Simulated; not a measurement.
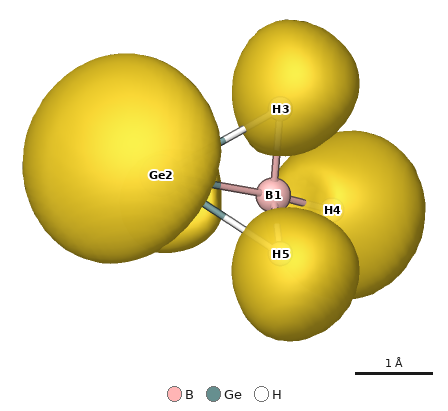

The picture shows: BGeH$_{3}$. Isosurface of the electron localisation function at 0.85 (yellow), seen at an oblique angle. Core shells and regions of very low density are left out.

Geometry: B3LYP-D3(BJ)/def2-SVP.

Computed with isolated molecule in a Gaussian basis; Kohn-Sham density functional theory, functional PBE0.

```csv
atom,x (Å),y (Å),z (Å)
B,0.0731,0.1799,-0.2025
Ge,1.6401,0.6648,-1.1882
H,1.1290,-0.4522,0.2347
H,-0.9921,-0.1672,0.2181
H,0.4810,1.3813,0.1066
```

Question: What do the ELF domains correspond to?

Answer: The surface consists of three regions around hydrogen nuclei and two lobes on Ge, pointing away from the bonds (lone pairs).

Values along some short contacts:
Ge–B (1.91 Å): the ELF peaks at about 0.65 in the valence shell of B, 0.8 Å from its nucleus, and is about 0.45 at the midpoint. B–H (1.20 Å): the ELF climbs to about 1 towards the hydrogen, as it does in any bond to H (an ordinary covalent bond to hydrogen).

Run time: the run behind this (5 atoms in its input) took 2.4 s of wall time on one thread of Intel Xeon Platinum 8375C (Ice Lake). Launch command: `dft run input.yaml --threads 1 --pin off --max-ram 2610MiB --events-out events.jsonl --progress --plain --runs-dir runs`. The host was shared, and the program was a development build.
